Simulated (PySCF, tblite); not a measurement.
# C3H7BF2O2: geometry, infrared bands and NMR shifts

Wanted: the infrared bands and NMR shifts of C3H7BF2O2 (`COCB(F)OCF`), by calculation.

The runs use tblite 0.8.0 and PySCF 2.14.0, with density-fitted response routines of our own; the level of theory stands in each step. All values are computed, except where a source is named. Atoms count from 0, in the outputs and in this text.

## Step 1: The starting structure

15 atoms, charge 0, multiplicity 1; geometry from: force field or distance geometry start.

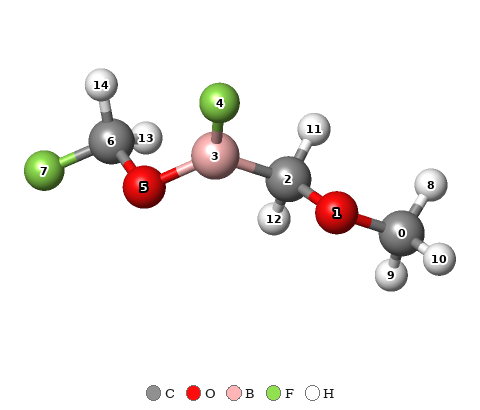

As it starts; carbon grey, oxygen red, boron pink, fluorine green, hydrogen white, atoms numbered; sticks join atoms by distance.

## Step 2: Geometry optimisation with GFN2-xTB

Job settings and geometry (Å):

```
{"job": {"kind": "relax", "xc": "GFN2-xTB", "basis": "xTB"}, "charge": 0, "multiplicity": 1}
C     -2.820600    -0.103000    -0.050300
O     -1.686300     0.722900    -0.038000
C     -0.534600    -0.085900     0.205500
B      0.741000     0.858600     0.226300
F      0.829400     1.916500     1.212900
O      1.817600     0.662000    -0.751100
C      2.779900    -0.213500    -0.209000
F      3.799900    -0.385800    -1.122500
H     -2.973200    -0.614100     0.929200
H     -2.781900    -0.846800    -0.869600
H     -3.719500     0.538400    -0.233200
H     -0.613900    -0.602900     1.187100
H     -0.415400    -0.828400    -0.602000
H      2.342000    -1.219700     0.000800
H      3.231100     0.209700     0.724900
```

Launch:

```sh
OMP_NUM_THREADS=1 python probes_run.py task.json out
```

The driver reads the jobs from task.json and runs them one after another.

Log:

```text
step      E/eV     max force
  0    -784.91574    3.530
  1    -785.28291    2.117
  2    -785.40098    2.109
  3    -785.44684    0.512
  4    -785.46820    0.383
  5    -785.49323    0.439
  6    -785.50398    0.415
  7    -785.51735    0.341
  8    -785.52696    0.414
  9    -785.54026    0.357
 10    -785.55361    0.317
 11    -785.56906    0.355
 12    -785.58625    0.353
 13    -785.60706    0.425
 14    -785.63230    0.432
 15    -785.66004    0.406
 16    -785.68365    0.381
 17    -785.70387    0.385
 18    -785.72817    0.480
 19    -785.75239    0.510
 20    -785.77791    0.512
 21    -785.74816    1.241
 22    -785.82868    0.529
 23    -785.85655    0.500
 24    -785.94870    0.617
 25    -785.96914    0.411
 26    -786.00061    0.356
 27    -786.01599    0.330
 28    -786.03197    0.283
 29    -786.04059    0.235
 30    -786.04710    0.251
 31    -786.05486    0.251
 32    -786.06576    0.244
 33    -786.07646    0.263
 34    -786.08493    0.193
 35    -786.09117    0.249
 36    -786.09702    0.221
 37    -786.10294    0.199
 38    -786.10755    0.178
 39    -786.11033    0.121
 40    -786.11245    0.118
 41    -786.11509    0.152
 42    -786.11855    0.207
 43    -786.12212    0.171
 44    -786.12527    0.136
 45    -786.12836    0.132
 46    -786.13238    0.204
 47    -786.13770    0.266
 48    -786.14285    0.220
 49    -786.14676    0.180
 50    -786.15036    0.152
 51    -786.15465    0.200
 52    -786.15944    0.215
 53    -786.16368    0.155
 54    -786.16699    0.183
 55    -786.16974    0.163
 56    -786.17271    0.162
 57    -786.17496    0.126
 58    -786.17672    0.089
 59    -786.17803    0.115
 60    -786.17956    0.115
 61    -786.18119    0.103
 62    -786.18236    0.082
 63    -786.18300    0.066
 64    -786.18351    0.066
 65    -786.18435    0.098
 66    -786.18589    0.101
 67    -786.18863    0.142
 68    -786.19232    0.224
 69    -786.19713    0.305
 70    -786.20242    0.311
 71    -786.21177    0.265
 72    -786.21542    0.279
 73    -786.21980    0.188
 74    -786.22214    0.123
 75    -786.22317    0.101
 76    -786.22430    0.102
 77    -786.22584    0.114
 78    -786.22701    0.101
 79    -786.22856    0.090
 80    -786.23060    0.111
 81    -786.23382    0.163
 82    -786.23410    0.315
 83    -786.23955    0.098
 84    -786.24188    0.094
 85    -786.24418    0.162
 86    -786.24589    0.087
 87    -786.24741    0.085
 88    -786.24846    0.350
 89    -786.25395    0.151
 90    -786.25643    0.105
 91    -786.24657    0.573
 92    -786.25926    0.067
 93    -786.26068    0.056
 94    -786.26122    0.280
 95    -786.26394    0.066
 96    -786.26490    0.063
 97    -786.26712    0.089
 98    -786.26785    0.054
 99    -786.26839    0.046
100    -786.26883    0.048
101    -786.26922    0.035
102    -786.26943    0.031
103    -786.26956    0.037
104    -786.26969    0.033
105    -786.26984    0.027
106    -786.26993    0.026
107    -786.27001    0.023
108    -786.27010    0.022
109    -786.27021    0.031
110    -786.27033    0.037
111    -786.27046    0.036
112    -786.27063    0.046
113    -786.27086    0.056
114    -786.27121    0.057
115    -786.27171    0.060
116    -786.27232    0.069
117    -786.27292    0.069
118    -786.27336    0.043
119    -786.27016    0.289
120    -786.27364    0.033
121    -786.27375    0.029
122    -786.27394    0.034
123    -786.27401    0.021
124    -786.27407    0.017
125    -786.27413    0.013
126    -786.27415    0.008
```

Step by step: (not every step is listed)

```csv
step,energy from step 0 (eV),largest force (eV/Å)
0,0.0000,3.5303
1,-0.3672,2.1165
2,-0.4852,2.1093
3,-0.5311,0.5116
4,-0.5525,0.3830
5,-0.5775,0.4387
6,-0.5882,0.4155
7,-0.6016,0.3410
8,-0.6112,0.4136
19,-0.8366,0.5101
30,-1.1314,0.2514
41,-1.1993,0.1522
52,-1.2437,0.2151
63,-1.2673,0.0660
74,-1.3064,0.1231
85,-1.3284,0.1616
96,-1.3492,0.0631
107,-1.3543,0.0229
118,-1.3576,0.0432
121,-1.3580,0.0285
122,-1.3582,0.0337
123,-1.3583,0.0214
124,-1.3583,0.0165
125,-1.3584,0.0131
126,-1.3584,0.0077
```

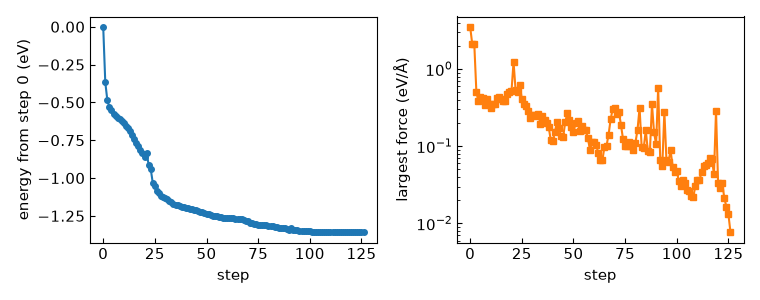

Energy and largest force along the relaxation.

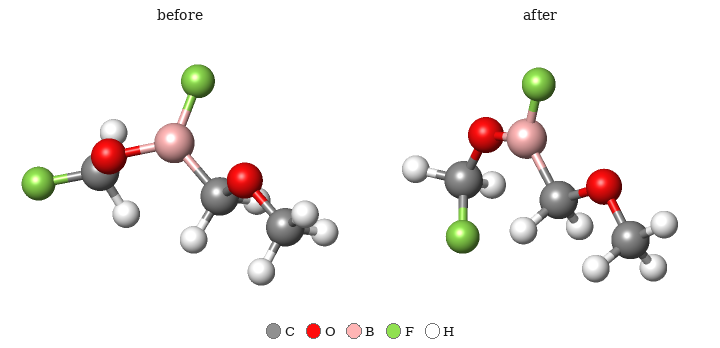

The geometry before (left) and after (right).

Close pairs (by a distance rule), those that changed most:

```csv
bond,before (Å),after (Å),change (Å)
B3–F4,1.449,1.323,-0.127
B3–O5,1.467,1.346,-0.121
O5–C6,1.409,1.369,-0.040
C0–H10,1.119,1.088,-0.031
C6–H14,1.120,1.099,-0.021
C0–H8,1.115,1.098,-0.018
C6–H13,1.117,1.101,-0.016
C2–B3,1.587,1.602,+0.015
```

The final coordinates are the input of the step that follows.

## Step 3: Harmonic vibrations with GFN2-xTB

Job settings and geometry (Å):

```
{"job": {"kind": "ir", "xc": "GFN2-xTB", "basis": "xTB"}, "charge": 0, "multiplicity": 1}
C     -2.752609    -0.189064    -0.132936
O     -1.698692     0.662454     0.236499
C     -0.426592     0.087428     0.012845
B      0.757507     1.106332     0.369138
F      0.500787     2.365319     0.683354
O      2.075339     0.830857     0.377581
C      2.726853    -0.350283     0.144039
F      2.038965    -1.177235    -0.702172
H     -2.732991    -1.122705     0.444085
H     -2.709401    -0.437861    -1.201136
H     -3.674585     0.348413     0.077927
H     -0.329295    -0.840566     0.603761
H     -0.340443    -0.226408    -1.041879
H      2.870589    -0.912832     1.079625
H      3.690155    -0.135859    -0.339573
```

Log:

```text
mode    cm-1     km/mol
  1      -8.4     12.64
  2      64.8     11.04
  3      94.6      0.61
  4      99.7      0.42
  5     162.9      3.44
  6     184.3      1.16
  7     235.0      5.15
  8     307.7      3.63
  9     364.5      9.49
 10     416.3     31.63
 11     456.7     13.16
 12     606.6     30.50
 13     744.4      6.14
 14     838.2     48.51
 15     982.5     24.68
 16    1000.6     70.79
 17    1054.4    116.88
 18    1064.7     75.34
 19    1111.1     67.74
 20    1134.2      2.23
 21    1160.4     27.92
 22    1212.3     24.23
 23    1222.4      7.08
 24    1259.2    229.12
 25    1268.2    510.46
 26    1324.1     15.32
 27    1354.3    185.74
 28    1405.1      1.37
 29    1433.0      9.39
 30    1468.4      7.02
 31    1469.3      6.99
 32    1490.8      3.02
 33    2803.5     53.53
 34    2848.9     45.19
 35    2876.1     26.41
 36    2887.7     61.19
 37    2909.7     17.98
 38    2912.5     55.46
 39    3031.9     19.40
```

Which atoms move in the most intense modes:

```csv
cm⁻¹,km/mol,atoms
1001,70.8,"C6 52 %, F7 34 %"
1054,116.9,"C6 31 %, B3 21 %, H14 14 %, O5 11 %"
1065,75.3,"C6 34 %, H13 24 %, H14 18 %, O5 12 %"
1111,67.7,"O1 48 %, C0 25 %, C2 17 %"
1259,229.1,"B3 40 %, O5 18 %, C6 11 %"
1268,510.5,"B3 54 %, F4 13 %"
1354,185.7,"H14 23 %, H13 22 %, O5 19 %, B3 18 %"
2888,61.2,"H8 48 %, H9 43 %"
```

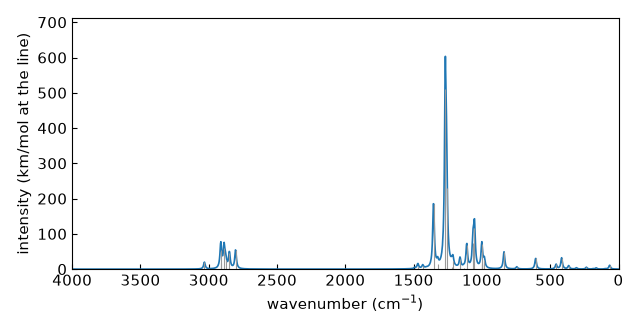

The infrared spectrum from these modes, unscaled. Lines are broadened to a width of 14 cm⁻¹ (Lorentzian).

## Step 4: NMR shieldings: PBE0/pcSseg-1

Same as in step 3 but for these lines:

```diff
@@ -1,2 +1,2 @@
-{"job": {"kind": "ir", "xc": "GFN2-xTB", "basis": "xTB"}, "charge": 0, "multiplicity": 1}
+{"job": {"kind": "nmr", "xc": "PBE0", "basis": "pcSseg-1"}, "charge": 0, "multiplicity": 1}
 C     -2.752609    -0.189064    -0.132936
```

With the program's defaults for keys left out, this is: GIAO PBE0/pcSseg-1 NMR shielding, non-relativistic, gas phase.

Log:

```text
coarse grid: 13032 points
cycle   1  E = -492.8073129124  dE =  1.043e+00  |g| = 9.276e-01  |ddm| = 3.204e+00
cycle   2  E = -492.6684114230  dE =  1.389e-01  |g| = 1.320e+00  |ddm| = 1.338e+00
cycle   3  E = -492.9514763313  dE = -2.831e-01  |g| = 7.973e-02  |ddm| = 8.342e-01
cycle   4  E = -492.9522704423  dE = -7.941e-04  |g| = 4.688e-02  |ddm| = 6.210e-02
cycle   5  E = -492.9526364506  dE = -3.660e-04  |g| = 8.298e-03  |ddm| = 2.759e-02
cycle   6  E = -492.9526461781  dE = -9.727e-06  |g| = 2.874e-03  |ddm| = 6.901e-03
final grid: 128064 points
cycle   7  E = -493.0300246339  dE = -4.968e-05  |g| = 1.254e-02  |ddm| = 2.152e-02
cycle   8  E = -493.0299960224  dE =  2.861e-05  |g| = 1.816e-02  |ddm| = 1.532e-02
cycle   9  E = -493.0300513779  dE = -5.536e-05  |g| = 1.072e-03  |ddm| = 9.699e-03
cycle  10  E = -493.0300516241  dE = -2.462e-07  |g| = 2.449e-04  |ddm| = 9.686e-04
cycle  11  E = -493.0300516332  dE = -9.100e-09  |g| = 1.099e-04  |ddm| = 1.853e-04
cycle  12  E = -493.0300516349  dE = -1.664e-09  |g| = 2.361e-05  |ddm| = 6.440e-05
cycle  13  E = -493.0300516349  dE = -9.277e-11  |g| = 7.082e-06  |ddm| = 1.872e-05
converged SCF energy = -493.0300516349

GIAO shielding tensors (ppm)
atom      isotropic    diamagn.    paramagn.     s11        s22        s33       span
  0 C      122.842     244.271    -121.429     92.028     93.635    182.863     90.835
  1 O      331.001     394.711     -63.710    315.237    322.045    355.721     40.484
  2 C      120.831     254.899    -134.068     87.400     91.859    183.233     95.833
  3 B       73.146     193.084    -119.938     50.129     81.719     87.591     37.462
  4 F      249.665     467.959    -218.293     75.108    269.215    404.673    329.565
  5 O      165.937     393.004    -227.066     44.209    177.711    275.891    231.682
  6 C       83.585     233.727    -150.143     61.566     80.198    108.990     47.424
  7 F      344.698     478.882    -134.184    241.455    341.042    451.596    210.142
  8 H       28.541      29.397      -0.857     25.151     26.169     34.304      9.153
  9 H       28.544      29.328      -0.784     25.119     26.272     34.242      9.123
 10 H       27.810      27.894      -0.084     23.801     25.350     34.279     10.477
 11 H       28.383      34.250      -5.867     24.417     27.412     33.319      8.902
 12 H       28.334      33.806      -5.472     24.317     27.228     33.456      9.139
 13 H       25.751      27.124      -1.373     21.828     25.435     29.989      8.161
 14 H       25.763      25.219       0.544     21.151     25.633     30.504      9.353
```

It took 19 s on 1 thread of Intel Xeon 6975P-C, shared host; peak memory 0.76 GiB.

The references, computed at this level on geometries of the same kind, shield at (ppm): ¹H TMS 31.72, ¹³C TMS 186.9, ¹⁹F CFCl3 170.9, ¹⁷O H2O 336.1, ¹¹B BF3·OEt2 100.1. Their shielding less the atom's gives the shift. The references are single molecules in the gas phase, so shifts against H2O, NH3, PH3, H3PO4 or CFCl3 are not on the usual liquid scales and can be off by tens of ppm. Atoms listed in one row are averaged.

```csv
atoms,environment,σ (ppm),δ (ppm),δ scaled to CDCl3
C6,sp3 CH2 bonded to F and O,83.6,103.3,98.9
C2,sp3 CH2 bonded to B and O,120.8,66.1,62.6
C0,methyl carbon bonded to O,122.8,64.1,60.6
"H13, H14",hydrogen on an sp3 CH2 bonded to F and O,25.76,5.96,5.72
"H8, H9, H10",hydrogen on a methyl carbon bonded to O,28.30,3.42,3.33
"H11, H12",hydrogen on an sp3 CH2 bonded to B and O,28.36,3.36,3.27
O5,"oxygen bonded to C, B",165.9,170.1,–
O1,ether oxygen,331.0,5.1,–
B3,"boron bonded to C, F, O",73.1,26.9,–
F4,fluorine bonded to B,249.7,-78.7,–
F7,fluorine on an sp3 carbon,344.7,-173.8,–
```

The scaled column applies a straight-line fit of computed shieldings to shifts measured in CDCl3, and one for carbons that bear F (root-mean-square error 0.16 ppm for H, 1.9 ppm for C).

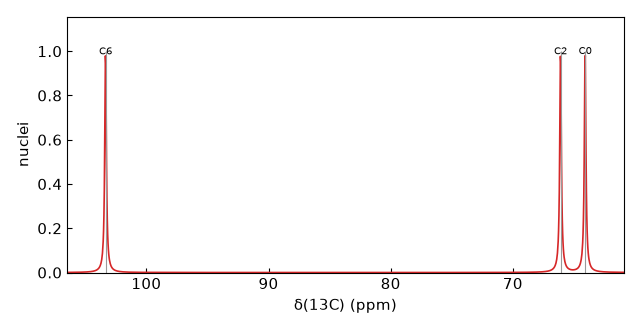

¹³C lines at the computed shifts, without couplings. Lines are broadened to a width of 0.16 ppm (Lorentzian).

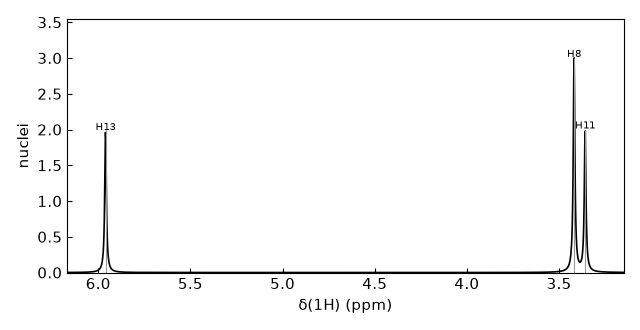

¹H lines at the computed shifts, without couplings. Lines are broadened to a width of 0.01 ppm (Lorentzian).

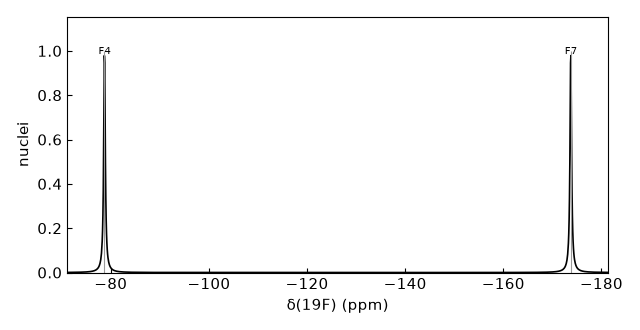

¹⁹F lines at the computed shifts, without couplings. Lines are broadened to a width of 0.38 ppm (Lorentzian).

The run also stored atomic charges by several schemes (e):

```csv
atoms,Mulliken,IAO,Hirshfeld,ESP fit
C0,-0.03,-0.20,-0.04,-0.12
O1,-0.51,-0.38,-0.15,-0.37
C2,-0.19,-0.24,-0.08,-0.07
B3,0.67,0.63,0.28,0.80
F4,-0.27,-0.31,-0.14,-0.34
O5,-0.47,-0.38,-0.17,-0.51
C6,0.38,0.23,0.11,0.29
F7,-0.33,-0.32,-0.10,-0.27
```

IAO charges:

C0 -0.20; O1 -0.38; C2 -0.24; B3 0.63; F4 -0.31; O5 -0.38; C6 0.23; F7 -0.32; H8 0.12; H9 0.12; H10 0.16; H11 0.13; H12 0.14; H13 0.14; H14 0.16

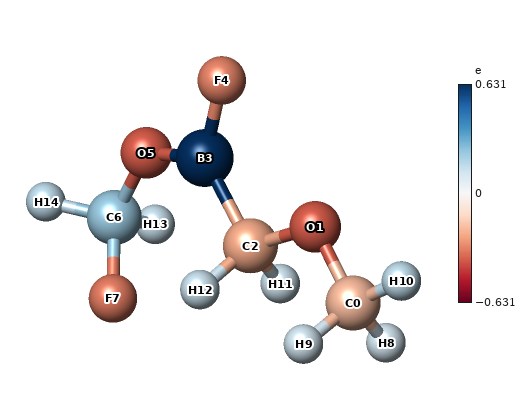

IAO charges, as colours on the atoms.

Mayer bond orders: C0–O1 0.94, O1–C2 0.90, C2–B3 0.97, B3–F4 1.16, B3–O5 1.14, O5–C6 0.96, C6–F7 0.92.

## Step 5: Summary of results

```
                                                              quantity                  value
                             strongest single infrared mode (GFN2-xTB)  1268 cm⁻¹, 510 km/mol
                                          zero-point energy (GFN2-xTB)          67.6 kcal/mol
                                ¹³C shifts against TMS (PBE0/pcSseg-1)  103.3, 66.1, 64.1 ppm
¹H shifts against TMS (PBE0/pcSseg-1, means over atoms taken as alike)   5.96, 3.42, 3.36 ppm
                                ¹⁷O shifts against H2O (PBE0/pcSseg-1)         170.1, 5.1 ppm
                           ¹¹B shifts against BF3·OEt2 (PBE0/pcSseg-1)               26.9 ppm
                              ¹⁹F shifts against CFCl3 (PBE0/pcSseg-1)      -78.7, -173.8 ppm
```

In words: Over 126 steps the energy fell by 1.358 eV; of the close pairs, B3–F4 changed most, 1.449 to 1.323 Å. The lowest mode is slightly imaginary (8i cm⁻¹), a soft motion within the noise of the Hessian, so the minimum is not strictly shown. The strongest single mode, at 1268 cm⁻¹, moves mainly B3. Unscaled tight-binding wavenumbers are off by several per cent, some by more. Its intensities can rank the bands wrongly. The most deshielded hydrogen is H13, H14 (mean) (hydrogen on an sp3 CH2 bonded to F and O), at 5.96 ppm: its carbon carries F and O, which withdraws density. At PBE0/pcSseg-1: The widest tensor belongs to F4: span 330 ppm, with a paramagnetic part of -218 ppm.
